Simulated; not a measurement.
```sh
dft run in.yaml --threads 2 --pin off --events-out ev --progress --plain --max-ram 4352MiB
```

```yaml
crystal:
  periodic: [false, false, false]
  atoms:
    - {symbol: C, position_ang: [-0.670390, 0.903881, -0.163762]}
    - {symbol: Si, position_ang: [0.358878, -0.467190, 0.069497]}
    - {symbol: F, position_ang: [1.249010, -0.569855, 1.448458]}
    - {symbol: F, position_ang: [-0.319621, -1.957278, 0.224201]}
    - {symbol: H, position_ang: [-0.518833, 1.512388, -1.052218]}
    - {symbol: H, position_ang: [-1.470942, 1.229846, 0.494380]}
    - {symbol: H, position_ang: [1.371908, -0.651782, -1.020567]}
basis:
  gaussian: {orbitals: "def2-TZVPPD.json"}
total_charge: -1
hamiltonian: {xc: pbe, dispersion: d4}
```

Work out the structure from the coordinates.

It has 7 atoms: 1 carbon, 3 hydrogen, 2 fluorine and 1 silicon (CH₃F₂Si⁻). Its SMILES string is `[CH2-][SiH](F)F`. It has no ring. Among its groups: Si–H bond. This geometry has Cs symmetry. Coordination, clear cases only: 1 C trigonal planar.

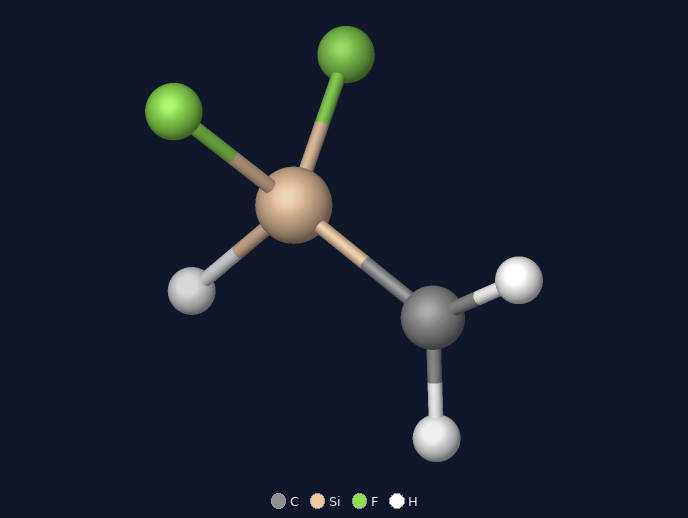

The PBE-D4/def2-TZVPPD run behind this (7 atoms in its input) needed 2.4 s of wall time on 2 threads of Arm Neoverse V2. The host was shared, so the time is rough. The program was a development build.
